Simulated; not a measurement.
# H on the Hf(0001) surface

H atoms on one face of a Hf(0001) slab of four planes, one for each atom of the outermost plane. The atoms were relaxed with PBE. Deeper planes are drawn paler.

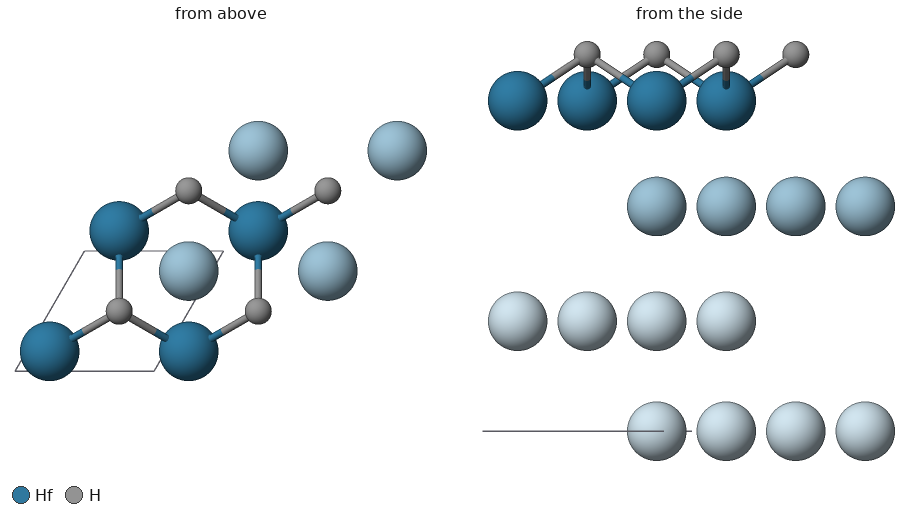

Each H sits in a hollow between three atoms, 1.06 Å above the outermost plane of Hf, with H–Hf distances of 2.13 Å. No atom of the second plane lies below it, which makes it the fcc hollow. Whether another site would be lower in energy isn't told by this run.

Measured cost: 27 s on 4 threads of Arm Neoverse V1, shared host (relaxation of atoms, PBE, Hf4H, 5 atoms, k-mesh 12×12×1, cutoff 420 eV).
